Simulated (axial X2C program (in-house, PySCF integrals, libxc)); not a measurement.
## ZrS: relativistic diatomic calculation

System: ZrS, single determinant with M_S = 0 and |Λ| = 0 (not the lowest found).
Method: PBE0, spin-free X2C-1e, Zr dyall-cv3z, S dyall-av3z (cores contracted) (axial X2C program (in-house, PySCF integrals, libxc)).

Input file:
```
{"zs": [40, 16], "q": 0, "bas": ["dyall-cv3z", "dyall-av3z"], "levels": ["PBE0", "HF", "M06"], "cc": true, "r0": 2.21, "thr": -1.0, "nmax": 90, "npts": 10, "nst": 2, "ntry": 6}
```

The line is the task of a batch: nuclear charges, charge, bases, the levels to run, a first guess of the distance and further settings. This report covers PBE0 without spin-orbit coupling. The log is that of the reference distance 2.187 Å.

Hardware: 1 CPU thread, shared host.

Launched within a batch (the task file carries these settings):
```bash
python <driver script> task.json out
```

Log:
```
spin-free X2C-1e  PBE0
basis functions 223  fitting functions 1052  grid points 5081
iter        total energy     max residual
   1      -3994.036947647     9.23e+00
   2      -3997.194020747     2.78e-02
   3      -3997.182583199     4.02e-02
   4      -3997.236516298     5.73e-03
   5      -3997.235775290     8.02e-03
   6      -3997.237890932     1.17e-03
   7      -3997.237931153     2.42e-04
   8      -3997.237935455     1.70e-04
   9      -3997.237936671     2.24e-05
  10      -3997.237936707     3.98e-06
  11      -3997.237936707     1.01e-06
converged
one-electron -5826.09302136  Coulomb 1814.38978876  exact exchange -34.50926280  xc functional -105.88296988  nuclear repulsion 154.85752857
```

The points of the curve:

| R (Å) | E (hartree) | dipole (D; origin at the first atom, positive when the second is positive) | highest filled (eV) | lowest empty (eV) |
| --- | --- | --- | --- | --- |
| 2.056 | −3997.234596 | −3.19 | −5.17 | −2.84 |
| 2.121 | −3997.238743 | −3.52 | −5.25 | −2.97 |
| 2.187 | −3997.237937 | −3.84 | −5.33 | −3.09 |
| 2.264 | −3997.232264 | −4.23 | −5.42 | −3.22 |
| 2.340 | −3997.222866 | −4.61 | −5.50 | −3.34 |

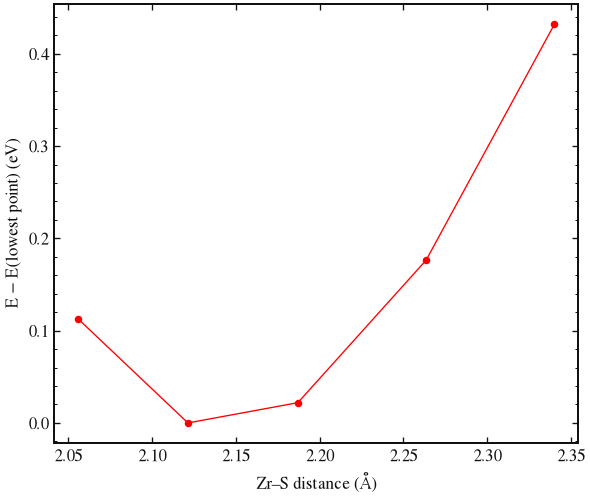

Fig. 1: Energy at 5 bond lengths, for one set of occupations held fixed; the line joins the points. A polynomial of degree 3 through 5 points gives rₑ = 2.141 Å, ωₑ = 575.9 cm⁻¹ and Bₑ = 0.1559 cm⁻¹. The minimum lies 5.51 eV below Zr + S, each computed as one determinant at the same level.

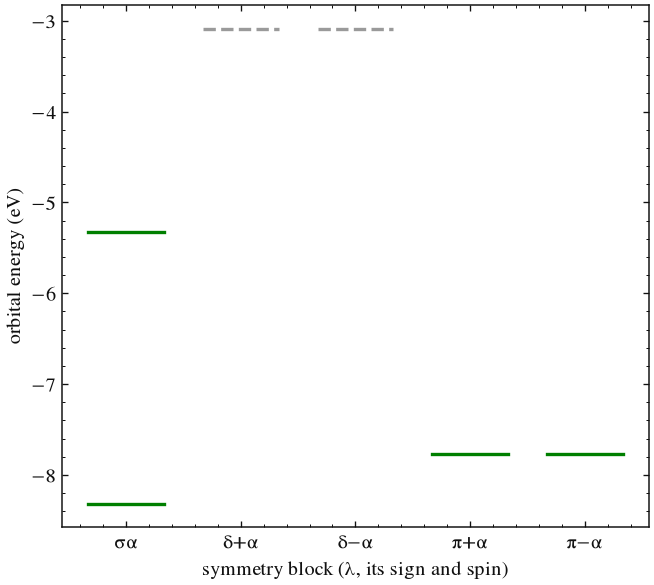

Fig. 2: Orbital energies near the frontier at 2.19 Å, filled (solid) and empty (dashed); a label such as π−α means λ = −1 and α spin, and the β levels equal the α ones. The highest filled orbital (σα; 54 % Zr s, 24 % Zr d) lies at −5.33 eV, the lowest empty one (δ+α; 97 % Zr d) at −3.09 eV.

Results in brief:

| quantity | value |
| --- | --- |
| outcome | converged |
| bond length rₑ | 2.141 Å |
| ωₑ | 575.9 cm⁻¹ |
| energy at the minimum | −3997.23896 hartree |
| depth below the fragments | 5.51 eV |
| wall time | 3.8 s |

Notes:

Caveats: 5 of the 10 points asked for were kept.
